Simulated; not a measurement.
Single-point calculation of FeO$_{3}$ (part 1 of 2)

FeO$_{3}$ (P6₃/mmc, 8 atoms in the cell), computed with DFT PBE, scalar-relativistic, plane waves, PAW, spin-polarised.

The structure was made by swapping elements on the sites of another compound; it need not be a known phase. It belongs to a series of runs on one base structure; here: Ni3Sn (D0_19) type (P6_3/mmc, No. 194). Figures and captions count atoms from 1; the log counts them from 0 in places.

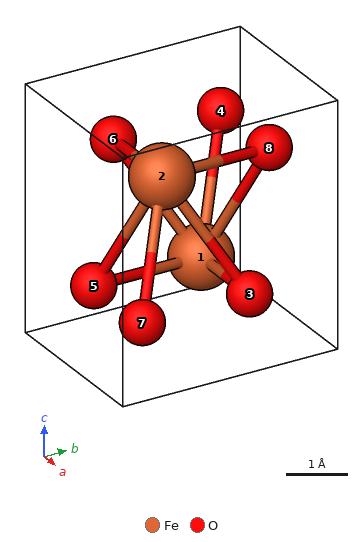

*The structure (ball-and-stick view of the cell of the calculation, seen slightly off an axis; atoms are numbered from 1 in the order of the input).*

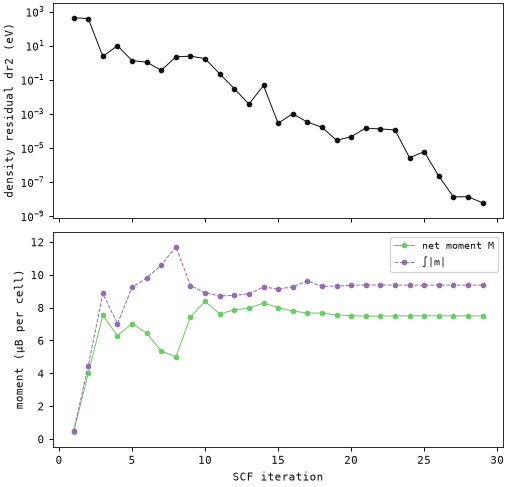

*Convergence of the self-consistent field: density residual dr2 and magnetic moment against the SCF iteration.*

The residual falls unevenly and jumps up by a factor of two or more 6 times on the way down. The net moment goes from 0.4 to 7.5 μB per cell.

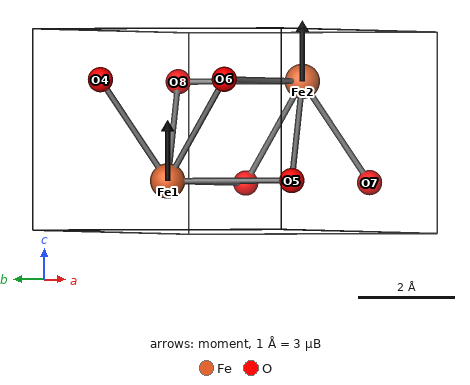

*Magnetic moments of the sites as black arrows (ball-and-stick view of the cell of the calculation, seen at an oblique angle; atoms are numbered from 1 in the order of the input); small moments hardly show. The run is collinear, so the axis drawn is arbitrary.*

Site moments: Fe1, Fe2 (3.86 μB); all 6 O atoms (−0.07 μB). They are counted near the atoms and needn't add up to the moment of the cell.

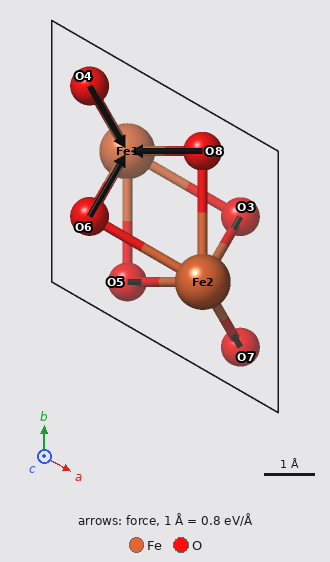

*Forces on the atoms as black arrows (ball-and-stick view of the cell of the calculation, along the c axis; atoms are numbered from 1 in the order of the input).*

The largest act on all 6 O atoms (1.16 eV/Å). The geometry is not a stationary point of this energy.

The input that produced these results follows, with the program's output.

### Input file
```yaml
crystal:
  lattice:
    - [5.2678369104, 0.0, 0.0]
    - [-2.6339184552, 4.5620805874, 0.0]
    - [0.0, 0.0, 4.2282519074]
  atoms:
    - { symbol: Fe, position: [0.3333333333, 0.6666666667, 0.25], spin: 4.0 }
    - { symbol: Fe, position: [0.6666666667, 0.3333333333, 0.75], spin: 4.0 }
    - { symbol: O, position: [0.833, 0.666, 0.25] }
    - { symbol: O, position: [0.167, 0.833, 0.75] }
    - { symbol: O, position: [0.334, 0.167, 0.25] }
    - { symbol: O, position: [0.167, 0.334, 0.75] }
    - { symbol: O, position: [0.833, 0.167, 0.25] }
    - { symbol: O, position: [0.666, 0.833, 0.75] }
basis:
  ecutwfc: 420
kpoints:
  mp_grid: { grid: [6, 6, 4] }
hamiltonian:
  xc: pbe
scf:
  occupations: { method: gaussian, width: 0.1 }
  lower_state_search: "off"
output:
  forces: true
  stress: true
  eigenvalues: true
  populations: true
magnetization:
  spin_polarized: true
```

Run as:
```bash
dft run input.yaml --threads 1 --pin off --max-ram 2560MiB --backend cpu --events-out ev --progress --plain --runs-dir out
```

### What the program printed
```
Engine: dft, aarch64-unknown-linux-gnu
Pseudopotentials: kind: paw
Pseudopotential: Fe, paw, valence charge 16, recommended cutoff 420 eV (normal), Fe.paw
Pseudopotential: O, paw, valence charge 6, recommended cutoff 420 eV (normal), O.paw
Functional definition: PBE
  parameter kappa = 0.804
  parameter beta = 0.06672455060314922
  exchange = pbe_x(kappa = kappa, mu = beta*pi^2/3)
  correlation = pbe_c(beta = beta)
Crystal: 8 atoms, lattice volume = 101.615 Å³
Basis set: ecut = 420 eV, 1989 PW (Γ), exchange–correlation on 72×72×60 points (8 copies of the dense FFT grid, shifted against one another)
Bands: 46, of which v1, the nominal top of the filled ones, is band 34 counted from 1 (33 counted from 0)
Symmetry: 24 space group operations
Space group: P63/mmc (ITA 194), of the structure as read, at distance tolerance 4.7e-5 Å
Magnetic group: BNS 194.263 (UNI 1493), of the structure as read, at distance tolerance 4.7e-5 Å
k-points: 21 of 144
Non-local potential: Fe, projectors of the file, l = 0: 3, l = 1: 2, l = 2: 3, l = 3: 1
Non-local potential: O, projectors of the file, l = 0: 2, l = 1: 2, l = 2: 1
PAW form: soft (Blöchl's): semilocal exchange-correlation on the pseudo side does not see the compensation charge
PAW one-centre angular grid: Fe, 590 points (default); XC on 64 Gauss nodes
PAW one-centre angular grid: O, 110 points (default); XC on 64 Gauss nodes
Initial density: superposition of atomic densities (chi_scale 0.1, normalization cell, long waves kept (reshape's long-wave potential 0.17 eV rms))
Starting moments: Σ|m| = 8 μB on 2 of 8 sites
Initial wavefunctions: pseudopotential atomic-orbital guess
Functional: x = pbe(κ = 0.804, μ = 0.2195149727645171), c = pbe(β = 0.06672455060314922)
```

Timing: the PBE single point behind this (8 atoms in its input) needed 31 s of wall time on one thread of Arm Neoverse V2, with a peak memory of 0.43 GiB. The host was shared, and the program was a development build.
